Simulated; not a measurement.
# CH9ClOSi3 (SMILES C[SiH2][SiH](Cl)[SiH2]O): what the fields show

```xyz
15

C     0.3429   -2.9225    0.6730
Si    0.6279   -1.4581   -0.5191
Si    0.0398    0.5914    0.4932
Cl   -2.0201    0.3401    1.3098
Si   -0.1717    2.5147   -0.8686
O    -0.9282    3.7839    0.0363
H     0.9870   -2.8361    1.5529
H     0.5661   -3.8669    0.1674
H    -0.6990   -2.9402    1.0056
H     2.0768   -1.3448   -0.9210
H    -0.1889   -1.6020   -1.7743
H     0.8820    0.8738    1.7081
H     1.1716    3.0515   -1.2566
H    -0.9543    2.1338   -2.0990
H    -1.7538    3.6303    0.5215
```

Theory: RKS PBE0/6-31G.

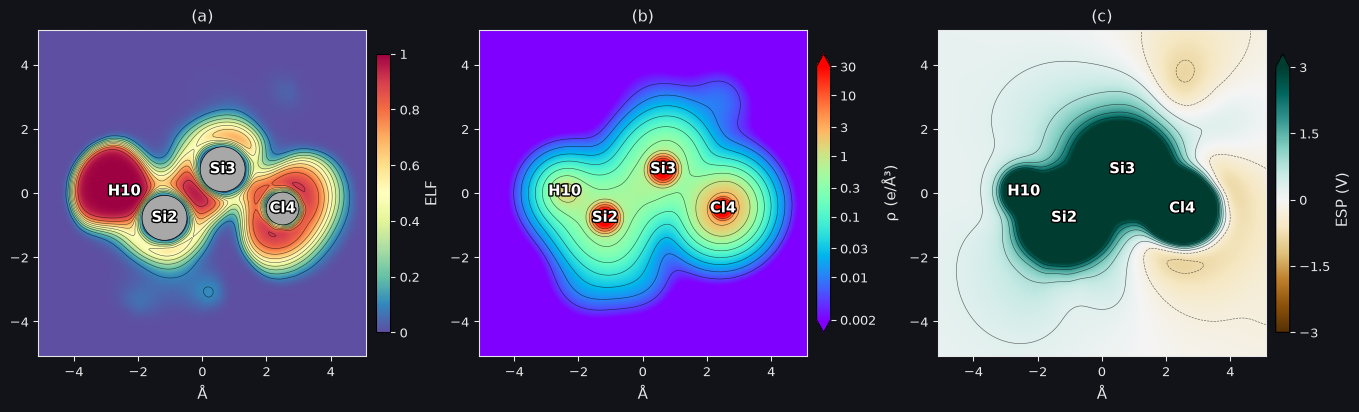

Figure 1. (a) electron localisation function; (b) total electron density; (c) electrostatic potential on the plane of atoms Si2, Si3 and Cl4. Grey discs cover the atomic cores in the ELF map.

**Interpret the plot.**

Atoms in the plane: Si, Cl and H. Si–Cl (2.23 Å): ρ at the midpoint is about 0.54 e/Å³, with its minimum of 0.43 e/Å³ about 0.8 Å from Si; the ELF peaks at about 0.85 between the atoms: a shared but strongly polarised pair. Si–Si (2.36 Å): ρ is about 0.52 e/Å³ halfway; the ELF peaks at about 0.95 between the atoms: a shared electron pair. Si–H (1.51 Å): ρ is about 0.66 e/Å³ halfway; the ELF climbs to about 1 towards the hydrogen, as it does in any bond to H. The ELF also peaks beside Cl4, away from the bonds: lone-pair regions. In this plane, outside the dense part of the molecule, the potential is most negative (−0.9 V) near Cl4.

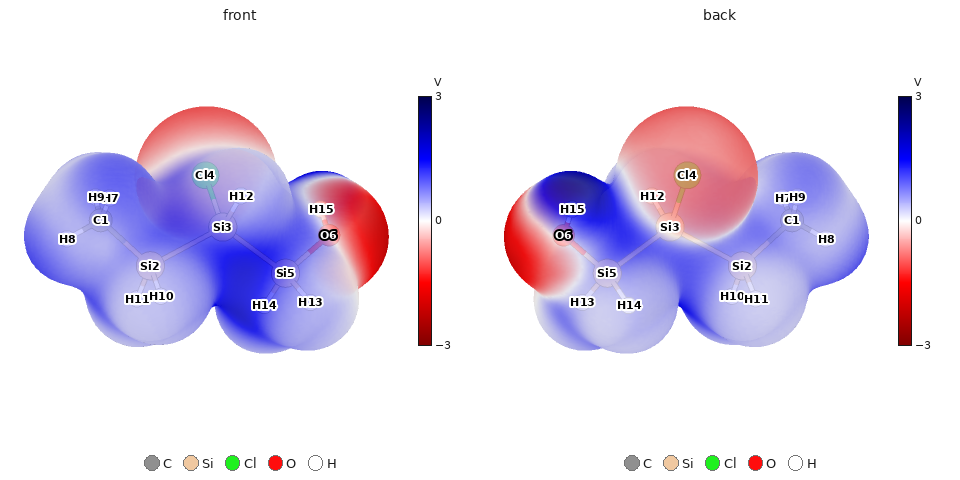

Figure 2. The electrostatic potential painted on the density surface at 0.002 e/bohr³, seen from the front and from behind; the colour scale runs from red (negative) to blue (positive).

**Which sites attract a positive test charge, and which a negative one?**

A positive charge is drawn to the negative regions and a negative charge to the positive ones. The most negative region (about −2.0 V) lies over O6, the most positive (about +2.3 V) over H15. O6 is a likely acceptor of a hydrogen bond.

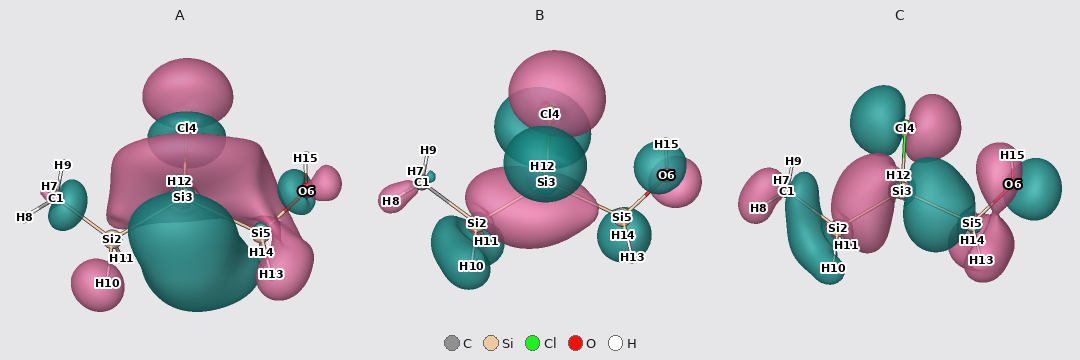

Figure 3. Three frontier orbitals at ±0.06 Å⁻³ᐟ² (teal and pink are the two phases), in no order.

**Order the three orbitals by energy and name them.**

B is the HOMO−1 (−8.36 eV). By Hirshfeld shares it lies mainly on Cl4 (about 55 %), Si3 (about 15 %), Si2 (about 10 %) and H12 (about 10 %). C is the HOMO (−7.69 eV). Its weight (Hirshfeld) is mainly on O6 (about 20 %), Si3 (about 20 %), Cl4 (about 20 %), Si5 (about 15 %) and Si2 (about 10 %). A is the LUMO (−1.43 eV). By Hirshfeld shares it lies mainly on Si3 (about 35 %), Cl4 (about 25 %), Si5 (about 15 %) and Si2 (about 10 %).

**What is the HOMO–LUMO gap?**

6.26 eV between the orbital energies.

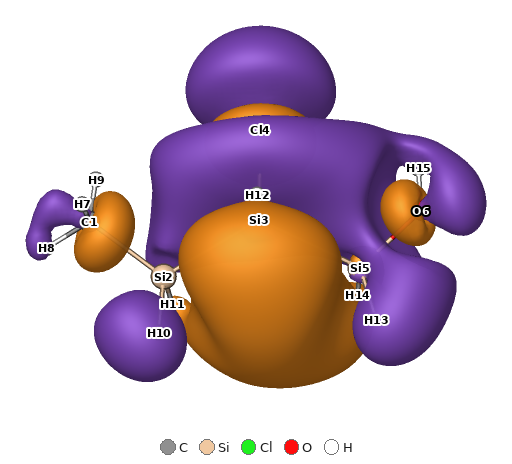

Figure 4. The LUMO at ±0.04 Å⁻³ᐟ² (orange and purple are the two phases), seen across its widest extent.

**What is the character of this orbital?**

Its weight (Hirshfeld) is mainly on Si3 (about 35 %), Cl4 (about 25 %), Si5 (about 15 %) and Si2 (about 10 %). Its energy is −1.43 eV.

The PBE0/6-31G relaxation behind this (15 atoms in its input) took 79 s on one thread of Intel Xeon 6975P-C (Granite Rapids). The command was `dft run input.yaml --threads 1 --pin off --max-ram 2048MiB --backend cpu --events-out ev --progress --plain --runs-dir out`. The host was shared, and the program was a development build.
